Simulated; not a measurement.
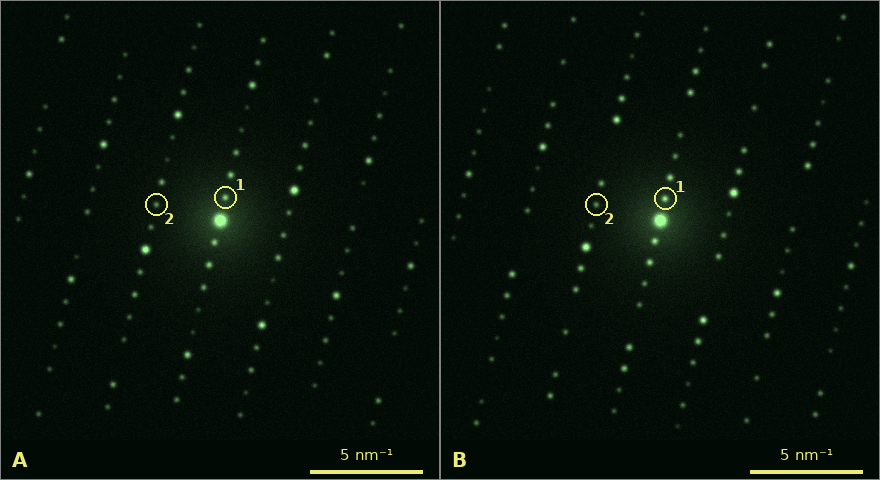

Kinematic electron diffraction patterns (300 kV, B = 0.5 Å², same scale) along [100] of the run's own cell, for the start and the end of one relaxation of Mn2Br3 with the program, DFT PBE, scalar-relativistic, plane waves, PAW. k mesh 12×12×4. The start is a generated model structure, and the relaxation ends in the nearest stationary point of its symmetry, not necessarily the ground state. Spot 1 is 0 0 -1 and spot 2 is 0 1 0 in both.

Start structure:

```
CELL_PARAMETERS angstrom
3.93695 0.00000 0.00000
-1.96847 3.40950 0.00000
0.00000 0.00000 9.65030
ATOMIC_POSITIONS crystal
Mn 0.33333 0.66667 0.17527
Mn 0.66667 0.33333 0.82473
Br 0.00000 0.00000 0.00000
Br 0.33333 0.66667 0.68582
Br 0.66667 0.33333 0.31418
```

### Which pattern belongs to the start structure, and which to the relaxed one?

A is the start: its cell gives d(1) = 9.650 Å, d(2) = 3.409 Å and an angle of 90.0°. B is the relaxed structure, with d(1) = 10.217 Å (+5.9 %), d(2) = 3.404 Å (-0.2 %) and 90.0°.

### Name reflections whose intensity changes strongly on relaxation.

0 1 5 fades out of sight; 0 0 7 goes from 3.8 to 17 % of the strongest spot; 0 1 -5 goes from 4.5 to 18 % of the strongest spot; 0 2 5 goes from 2.2 to 8.7 % of the strongest spot.

### Summarise the relaxation behind the change.

The volume changed by +5.5 % to 27.34 Å³ an atom; with the mean shift removed, the atoms moved by up to 0.17 Å relative to the cell; the space group stayed P-3m1 (No. 164); the free energy fell by 1.5 meV an atom. Relaxed cell: a = 3.930 Å, b = 3.930 Å, c = 10.217 Å, α = 90.00°, β = 90.00°, γ = 120.00°.

Time and hardware: the PBE cell relaxation behind this (5 atoms in its input) took 9.8 min (wall time) on one thread of Intel Xeon Platinum 8259CL (Skylake/Cascade Lake), with a peak memory of 0.8 GiB. The command was `dft run input.yaml --threads 1 --pin off --max-ram 2560MiB --backend cpu --events-out ev --progress --plain --runs-dir out`. The host was shared, and the program was a development build.
